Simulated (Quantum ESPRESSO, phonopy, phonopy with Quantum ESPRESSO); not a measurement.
# Grüneisen parameters and expansion of ZnSe (F-43m), part 2 of 3

Aim: how the vibrations of ZnSe shift with volume, and the expansion that follows.

Quantum ESPRESSO 7.5; DFT LDA, scalar-relativistic, plane waves, GBRV ultrasoft pseudopotentials.

So far. Step 13 (Self-consistent run, V/V0 0.985): The run ends at a pressure of 1.19 GPa. Step 14 (Zone-centre response): The Born charges sum to zero within 0.054 e; the rest is removed before use. Acoustic frequencies in this log differ from zero by the error of the sum rule, which ph.x does not impose.

**16. Lattice dynamics at this volume, V/V0 0.985**

This step: DFT LDA, scalar-relativistic, plane waves, GBRV ultrasoft pseudopotentials (phonopy with Quantum ESPRESSO 4.10.0 / 7.5).

Wall time 3.5 min (8 threads of Arm Neoverse V1, shared host); 27 min of CPU time.

No mode is imaginary beyond numerical noise along the path. The highest zone-centre mode (no LO–TO term) moved by +2.6 % for a volume change of -1.5 %.

The time given is that of the 2 pw.x runs on displaced cells behind this step.

**17. Self-consistent run, V/V0 1.03**

This step: DFT LDA, scalar-relativistic, plane waves, GBRV ultrasoft pseudopotentials (Quantum ESPRESSO 7.5).

System of this step: ZnSe. Symmetry: F-43m, No. 216, cubic system. The conventional cell has a = 5.618 Å, b = 5.618 Å, c = 5.618 Å, α = 90.00°, β = 90.00°, γ = 90.00°. Nearest to Zn lie 4 Se at 2.43 Å. Se has 4 Zn at 2.43 Å nearest. Farther neighbours and most contacts between anions are not listed.

File scf.in:

```
&CONTROL
  calculation = 'scf'
  prefix      = 'x'
  outdir      = './tmp'
  pseudo_dir  = './pseudo'
  tprnfor     = .true.
  tstress     = .true.
/
&SYSTEM
  ibrav       = 0
  nat         = 2
  ntyp        = 2
  ecutwfc     = 45.0
  ecutrho     = 270.0
  occupations = 'fixed'
  nbnd        = 15
/
&ELECTRONS
  conv_thr         = 1.0d-12
  mixing_beta      = 0.7
  electron_maxstep = 100
/
ATOMIC_SPECIES
 Zn     65.3800  Zn.upf
 Se     78.9710  Se.upf
CELL_PARAMETERS angstrom
     0.000000000    2.809124825    2.809124825
     2.809124825    0.000000000    2.809124825
     2.809124825    2.809124825    0.000000000
ATOMIC_POSITIONS crystal
 Zn     0.000000000   0.000000000   0.000000000
 Se     0.250000000   0.250000000   0.250000000
K_POINTS automatic
 8 8 8 0 0 0
```

Launch:

```sh
$ OMP_NUM_THREADS=1 mpirun -n 8 pw.x -nk 8 -in scf.in > scf.out
```

Wall time 5 s (8 MPI ranks).

The run ends at a pressure of -1.96 GPa.

**18. Born charges and dielectric tensor**

File ph.in:

```
phonons
&INPUTPH
  prefix = 'x'
  outdir = './tmp'
  fildyn = 'x.dyn'
  tr2_ph = 1.0d-18
  epsil  = .true.
/
0.000000000 0.000000000 0.000000000
```

scf.in is that of step 17.

Launch:

```sh
$ OMP_NUM_THREADS=1 mpirun -n 8 ph.x -nk 8 -in ph.in > ph.out
```

Wall time 1.8 min (8 MPI ranks).

ε∞:

```
8.69 0.00 0.00
0.00 8.69 0.00
0.00 0.00 8.69
```

The Born charges sum to zero within 0.057 e; the rest is removed before use. Acoustic frequencies in this log differ from zero by the error of the sum rule, which ph.x does not impose.

**19. Forces on a displaced cell**

System of this step: ZnSe. Symmetry: Cm, No. 8, monoclinic system. Conventional cell: a = 13.762 Å, b = 7.945 Å, c = 7.945 Å, α = 90.00°, β = 125.26°, γ = 90.00°. Nearest to Zn lie 4 Se at 2.42 to 2.45 Å. Nearest to Zn lie 4 Se at 2.43 Å. Zn has 4 Se at 2.43 Å nearest. Nearest to Zn lie 4 Se at 2.43 Å. Farther neighbours and most contacts between anions are not listed.

File disp-00001.in:

```
&CONTROL
  calculation = 'scf'
  prefix      = 'x'
  outdir      = './tmp'
  pseudo_dir  = './pseudo'
  tprnfor     = .true.
  disk_io     = 'none'
/
&SYSTEM
  ibrav       = 0
  nat         = 16
  ntyp        = 2
  ecutwfc     = 45.0
  ecutrho     = 270.0
  occupations = 'fixed'
  nbnd        = 106
/
&ELECTRONS
  conv_thr         = 1.0d-11
  mixing_beta      = 0.7
  electron_maxstep = 100
/
ATOMIC_SPECIES
 Zn     65.3800  Zn.upf
 Se     78.9710  Se.upf
CELL_PARAMETERS angstrom
     0.000000000    5.618249650    5.618249650
     5.618249650    0.000000000    5.618249650
     5.618249650    5.618249650    0.000000000
ATOMIC_POSITIONS crystal
 Zn     0.002517178   0.000000000   0.000000000
 Zn     0.500000000   0.000000000   0.000000000
 Zn     0.000000000   0.500000000   0.000000000
 Zn     0.500000000   0.500000000   0.000000000
 Zn     0.000000000   0.000000000   0.500000000
 Zn     0.500000000   0.000000000   0.500000000
 Zn     0.000000000   0.500000000   0.500000000
 Zn     0.500000000   0.500000000   0.500000000
 Se     0.125000000   0.125000000   0.125000000
 Se     0.625000000   0.125000000   0.125000000
 Se     0.125000000   0.625000000   0.125000000
 Se     0.625000000   0.625000000   0.125000000
 Se     0.125000000   0.125000000   0.625000000
 Se     0.625000000   0.125000000   0.625000000
 Se     0.125000000   0.625000000   0.625000000
 Se     0.625000000   0.625000000   0.625000000
K_POINTS automatic
 3 3 3 0 0 0
```

Launch:

```sh
$ OMP_NUM_THREADS=1 mpirun -n 4 pw.x -nk 4 -in disp-00001.in > disp-00001.out
```

Run time: 4.4 min. Hardware: 4 MPI ranks.

**20. Lattice dynamics at this volume, V/V0 1.03**

This step: DFT LDA, scalar-relativistic, plane waves, GBRV ultrasoft pseudopotentials (phonopy with Quantum ESPRESSO 4.10.0 / 7.5).

It took 4.5 min on 8 threads.

Phonopy, LO-TO term from ph.x's tensors. The phonon branches at the labelled points (cm⁻¹):

| point | branch 1 | branch 2 | branch 3 | branch 4 | branch 5 | branch 6 |
| --- | --- | --- | --- | --- | --- | --- |
| Γ | 0 | 0 | 0 | 209 | 209 | 242 |
| X | 72 | 72 | 193 | 200 | 212 | 212 |
| U | 68 | 106 | 173 | 190 | 211 | 223 |
| jump to K | 68 | 106 | 173 | 190 | 211 | 223 |
| Γ | 0 | 0 | 0 | 209 | 209 | 242 |
| L | 55 | 55 | 172 | 210 | 210 | 211 |
| W | 85 | 104 | 174 | 182 | 217 | 221 |
| X | 72 | 72 | 193 | 200 | 212 | 212 |

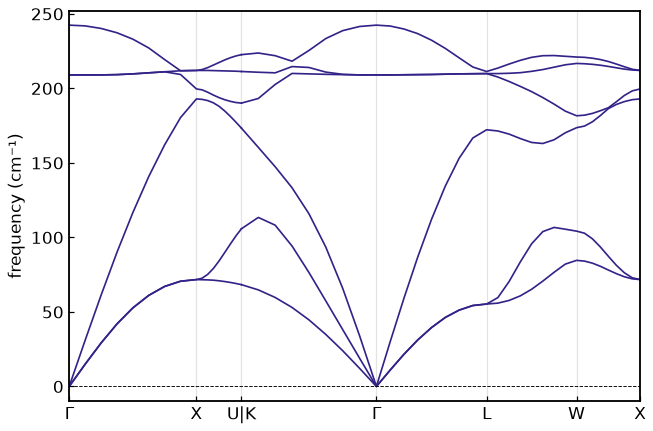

Phonon branches along the path.

No mode is imaginary beyond numerical noise along the path. The highest zone-centre mode (no LO–TO term) moved by -4.9 % for a volume change of +3.0 %.

The time given is that of the 2 pw.x runs on displaced cells behind this step.

**21. Ground state at this cell, V/V0 0.97**

This step: DFT LDA, scalar-relativistic, plane waves, GBRV ultrasoft pseudopotentials (Quantum ESPRESSO 7.5).

System of this step: ZnSe. The structure is cubic, space group F-43m (No. 216). The conventional cell has a = 5.507 Å, b = 5.507 Å, c = 5.507 Å, α = 90.00°, β = 90.00°, γ = 90.00°. Nearest to Zn lie 4 Se at 2.38 Å. Se has 4 Zn at 2.38 Å nearest. Farther neighbours and most contacts between anions are not listed.

scf.in, as its differences from that of step 18:

```diff
@@ -26,5 +26,5 @@
 CELL_PARAMETERS angstrom
-     0.000000000    2.809124825    2.809124825
-     2.809124825    0.000000000    2.809124825
-     2.809124825    2.809124825    0.000000000
+     0.000000000    2.753483897    2.753483897
+     2.753483897    0.000000000    2.753483897
+     2.753483897    2.753483897    0.000000000
 ATOMIC_POSITIONS crystal
```

Launch:

```sh
$ OMP_NUM_THREADS=1 mpirun -n 8 pw.x -nk 8 -in scf.in > scf.out
```

Run time: 3.2 s. Hardware: 8 MPI ranks; 25 s of CPU time.

The run ends at a pressure of 2.43 GPa.

**22. Born charges and dielectric tensor**

ph.in is that of step 18.

scf.in is that of step 21.

Launch:

```sh
$ OMP_NUM_THREADS=1 mpirun -n 8 ph.x -nk 8 -in ph.in > ph.out
```

The job ended after 68 s (8 MPI ranks).

The Born charges sum to zero within 0.054 e; the rest is removed before use. Acoustic frequencies in this log differ from zero by the error of the sum rule, which ph.x does not impose.

**23. A displaced supercell**

System of this step: ZnSe. It takes space group Cm (No. 8, monoclinic). Conventional cell: a = 13.489 Å, b = 7.788 Å, c = 7.788 Å, α = 90.00°, β = 125.26°, γ = 90.00°. Nearest to Zn lie 4 Se at 2.37 to 2.40 Å. Nearest to Zn lie 4 Se at 2.38 Å. Zn has 4 Se at 2.38 Å nearest. Nearest to Zn lie 4 Se at 2.38 Å. Farther neighbours and most contacts between anions are not listed.

disp-00001.in, as its differences from that of step 19:

```diff
@@ -26,7 +26,7 @@
 CELL_PARAMETERS angstrom
-     0.000000000    5.618249650    5.618249650
-     5.618249650    0.000000000    5.618249650
-     5.618249650    5.618249650    0.000000000
+     0.000000000    5.506967794    5.506967794
+     5.506967794    0.000000000    5.506967794
+     5.506967794    5.506967794    0.000000000
 ATOMIC_POSITIONS crystal
- Zn     0.002517178   0.000000000   0.000000000
+ Zn     0.002568044   0.000000000   0.000000000
  Zn     0.500000000   0.000000000   0.000000000
```

Launch:

```sh
$ OMP_NUM_THREADS=1 mpirun -n 4 pw.x -nk 4 -in disp-00001.in > disp-00001.out
```

Run time: 3.3 min. Hardware: 4 MPI ranks.

**24. Lattice dynamics at this volume, V/V0 0.97**

This step: DFT LDA, scalar-relativistic, plane waves, GBRV ultrasoft pseudopotentials (phonopy with Quantum ESPRESSO 4.10.0 / 7.5).

Wall time 3.3 min (8 threads); 26 min of CPU time.

No mode is imaginary beyond numerical noise along the path. The highest zone-centre mode (no LO–TO term) moved by +5.2 % for a volume change of -3.0 %.

The time given is that of the 2 pw.x runs on displaced cells behind this step.

**25. Ground state at this cell, V/V0 1.045**

This step: DFT LDA, scalar-relativistic, plane waves, GBRV ultrasoft pseudopotentials (Quantum ESPRESSO 7.5).

System of this step: ZnSe. It takes space group F-43m (No. 216, cubic). Conventional cell: a = 5.645 Å, b = 5.645 Å, c = 5.645 Å, α = 90.00°, β = 90.00°, γ = 90.00°. Nearest to Zn lie 4 Se at 2.44 Å. Se has 4 Zn at 2.44 Å nearest. Farther neighbours and most contacts between anions are not listed.

scf.in, as its differences from that of step 22:

```diff
@@ -26,5 +26,5 @@
 CELL_PARAMETERS angstrom
-     0.000000000    2.753483897    2.753483897
-     2.753483897    0.000000000    2.753483897
-     2.753483897    2.753483897    0.000000000
+     0.000000000    2.822695687    2.822695687
+     2.822695687    0.000000000    2.822695687
+     2.822695687    2.822695687    0.000000000
 ATOMIC_POSITIONS crystal
```

Launch:

```sh
$ OMP_NUM_THREADS=1 mpirun -n 8 pw.x -nk 8 -in scf.in > scf.out
```

The job ended after 4.7 s (8 MPI ranks).

The run ends at a pressure of -2.85 GPa.

**26. Born charges and dielectric tensor**

ph.in is that of step 22.

scf.in is that of step 25.

Launch:

```sh
$ OMP_NUM_THREADS=1 mpirun -n 8 ph.x -nk 8 -in ph.in > ph.out
```

The job ended after 1.8 min (8 MPI ranks).

The Born charges sum to zero within 0.059 e; the rest is removed before use. Acoustic frequencies in this log differ from zero by the error of the sum rule, which ph.x does not impose.

**27. Forces on a displaced cell**

System of this step: ZnSe. The structure is monoclinic, space group Cm (No. 8). Conventional cell: a = 13.828 Å, b = 7.984 Å, c = 7.984 Å, α = 90.00°, β = 125.26°, γ = 90.00°. Zn has 4 Se at 2.43 to 2.46 Å nearest. Nearest to Zn lie 4 Se at 2.44 Å. Zn has 4 Se at 2.44 Å nearest. Zn has 4 Se at 2.44 Å nearest. Farther neighbours and most contacts between anions are not listed.

disp-00001.in, as its differences from that of step 23:

```diff
@@ -26,7 +26,7 @@
 CELL_PARAMETERS angstrom
-     0.000000000    5.506967794    5.506967794
-     5.506967794    0.000000000    5.506967794
-     5.506967794    5.506967794    0.000000000
+     0.000000000    5.645391374    5.645391374
+     5.645391374    0.000000000    5.645391374
+     5.645391374    5.645391374    0.000000000
 ATOMIC_POSITIONS crystal
- Zn     0.002568044   0.000000000   0.000000000
+ Zn     0.002505076   0.000000000   0.000000000
  Zn     0.500000000   0.000000000   0.000000000
```

Launch:

```sh
$ OMP_NUM_THREADS=1 mpirun -n 4 pw.x -nk 4 -in disp-00001.in > disp-00001.out
```

Wall time 4.7 min (4 MPI ranks); 19 min of CPU time.

**28. Phonons, V/V0 1.045**

This step: DFT LDA, scalar-relativistic, plane waves, GBRV ultrasoft pseudopotentials (phonopy with Quantum ESPRESSO 4.10.0 / 7.5).

The job ended after 4.7 min (8 threads).

No mode is imaginary beyond numerical noise along the path. The highest zone-centre mode (no LO–TO term) moved by -7.3 % for a volume change of +4.5 %.

The time given is that of the 2 pw.x runs on displaced cells behind this step.

**29. Ground state at this cell, V/V0 1.06**

This step: DFT LDA, scalar-relativistic, plane waves, GBRV ultrasoft pseudopotentials (Quantum ESPRESSO 7.5).

System of this step: ZnSe. The structure is cubic, space group F-43m (No. 216). Conventional cell: a = 5.672 Å, b = 5.672 Å, c = 5.672 Å, α = 90.00°, β = 90.00°, γ = 90.00°. Nearest to Zn lie 4 Se at 2.46 Å. Nearest to Se lie 4 Zn at 2.46 Å. Farther neighbours and most contacts between anions are not listed.

scf.in, as its differences from that of step 26:

```diff
@@ -26,5 +26,5 @@
 CELL_PARAMETERS angstrom
-     0.000000000    2.822695687    2.822695687
-     2.822695687    0.000000000    2.822695687
-     2.822695687    2.822695687    0.000000000
+     0.000000000    2.836137298    2.836137298
+     2.836137298    0.000000000    2.836137298
+     2.836137298    2.836137298    0.000000000
 ATOMIC_POSITIONS crystal
```

Launch:

```sh
$ OMP_NUM_THREADS=1 mpirun -n 8 pw.x -nk 8 -in scf.in > scf.out
```

Elapsed: 4.7 s, on 8 MPI ranks.

The run ends at a pressure of -3.67 GPa.

**30. Born charges and dielectric tensor**

ph.in is that of step 26.

scf.in is that of step 29.

Launch:

```sh
$ OMP_NUM_THREADS=1 mpirun -n 8 ph.x -nk 8 -in ph.in > ph.out
```

It took 1.8 min on 8 MPI ranks; 15 min of CPU time.

The Born charges sum to zero within 0.060 e; the rest is removed before use. Acoustic frequencies in this log differ from zero by the error of the sum rule, which ph.x does not impose.

**31. Forces on a displaced cell**

System of this step: ZnSe. Symmetry: Cm, No. 8, monoclinic system. The conventional cell has a = 13.894 Å, b = 8.022 Å, c = 8.022 Å, α = 90.00°, β = 125.26°, γ = 90.00°. Zn has 4 Se at 2.44 to 2.47 Å nearest. Nearest to Zn lie 4 Se at 2.46 Å. Zn has 4 Se at 2.46 Å nearest. Nearest to Zn lie 4 Se at 2.46 Å. Farther neighbours and most contacts between anions are not listed.

disp-00001.in, as its differences from that of step 27:

```diff
@@ -26,7 +26,7 @@
 CELL_PARAMETERS angstrom
-     0.000000000    5.645391374    5.645391374
-     5.645391374    0.000000000    5.645391374
-     5.645391374    5.645391374    0.000000000
+     0.000000000    5.672274596    5.672274596
+     5.672274596    0.000000000    5.672274596
+     5.672274596    5.672274596    0.000000000
 ATOMIC_POSITIONS crystal
- Zn     0.002505076   0.000000000   0.000000000
+ Zn     0.002493204   0.000000000   0.000000000
  Zn     0.500000000   0.000000000   0.000000000
```

Launch:

```sh
$ OMP_NUM_THREADS=1 mpirun -n 4 pw.x -nk 4 -in disp-00001.in > disp-00001.out
```

Wall time 4.5 min (4 MPI ranks); 18 min of CPU time.

**32. Phonons, V/V0 1.06**

This step: DFT LDA, scalar-relativistic, plane waves, GBRV ultrasoft pseudopotentials (phonopy with Quantum ESPRESSO 4.10.0 / 7.5).

The job ended after 4.8 min (8 threads; 37 min of CPU time).

Phonopy, LO-TO term from ph.x's tensors. Phonon branches along the path, in cm⁻¹:

| point | branch 1 | branch 2 | branch 3 | branch 4 | branch 5 | branch 6 |
| --- | --- | --- | --- | --- | --- | --- |
| Γ | 0 | 0 | 0 | 199 | 199 | 233 |
| X | 74 | 74 | 185 | 193 | 199 | 199 |
| U | 71 | 107 | 167 | 182 | 199 | 210 |
| jump to K | 71 | 107 | 167 | 182 | 199 | 210 |
| Γ | 0 | 0 | 0 | 199 | 199 | 233 |
| L | 57 | 57 | 169 | 198 | 198 | 200 |
| W | 86 | 106 | 166 | 174 | 204 | 209 |
| X | 74 | 74 | 185 | 193 | 199 | 199 |

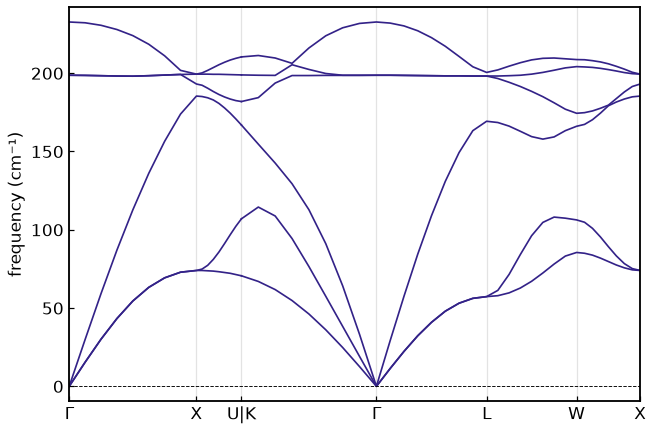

Phonon branches along the path.

No mode is imaginary beyond numerical noise along the path. The highest zone-centre mode (no LO–TO term) moved by -9.6 % for a volume change of +6.0 %.

The time given is that of the 2 pw.x runs on displaced cells behind this step.

**33. How the modes move with volume**

This step: DFT LDA, scalar-relativistic, plane waves, GBRV ultrasoft pseudopotentials (phonopy 4.10.0).

Numbers from this step:

| Item | Value |
| --- | --- |
| share of modes with a negative Grüneisen parameter | 0.333 |

Mean Grüneisen, by row:

| T (K) | heat-capacity-weighted mean | root mean square |
| --- | --- | --- |
| 50 | -0.621 | 1.37 |
| 100 | 0.227 | 1.456 |
| 200 | 0.549 | 1.506 |
| 300 | 0.612 | 1.517 |
| 500 | 0.645 | 1.523 |
| 800 | 0.656 | 1.524 |

The mean mode Grueneisen parameter by wavenumber:

| wavenumber (cm⁻¹) | mean mode Grueneisen parameter |
| --- | --- |
| 4.2 | - |
| 29.4 | -1.5 |
| 54.6 | -1.54 |
| 88.2 | -0.375 |
| 113.4 | 0.835 |
| 138.6 | 1.04 |
| 163.8 | 1.04 |
| 197.3 | 1.46 |
| 222.5 | 1.84 |
| 247.7 | 1.36 |

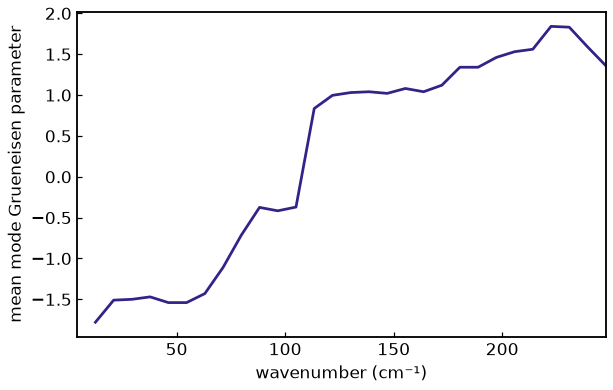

Mean mode Grueneisen parameter against wavenumber.

Volume series, by row:

| V/V0 | V (Å³/atom) | pressure (GPa) | E - E0 (meV/atom) | gap (eV) | zero-point energy (meV/atom) | lowest on the path (cm⁻¹) | highest at Gamma without the LO-TO term (cm⁻¹) |
| --- | --- | --- | --- | --- | --- | --- | --- |
| 0.97 | 20.88 | 2.429 | 6.095 | 1.379 | 30.92 | 0 | 231.3 |
| 0.985 | 21.2 | 1.191 | 1.816 | 1.314 | 30.35 | 0 | 225.5 |
| 1 | 21.52 | 0.051 | 0 | 1.251 | 29.79 | 0 | 219.8 |
| 1.015 | 21.84 | -0.999 | 0.364 | 1.189 | 29.23 | 0 | 214.3 |
| 1.03 | 22.17 | -1.965 | 2.719 | 1.129 | 28.69 | 0 | 209 |
| 1.045 | 22.49 | -2.855 | 6.979 | 1.071 | 28.16 | 0 | 203.7 |
| 1.06 | 22.81 | -3.673 | 12.98 | 1.014 | 27.62 | 0 | 198.7 |

(Part 2 of 3 ends here.)

[Logs are printed without paths, hosts, clocks, repeated set-up lines and the standing remarks that a program may print on its own settings, such as how far it seeks lower states.]

[Hosts, paths, dates, database ids (printed as entryN), source tags and the programs' standing remarks are cut or masked in the printed files.]

[A step with changed settings may run another functional than the one named; its input shows which.]

[Of the runs on displaced cells, only some may be shown.]
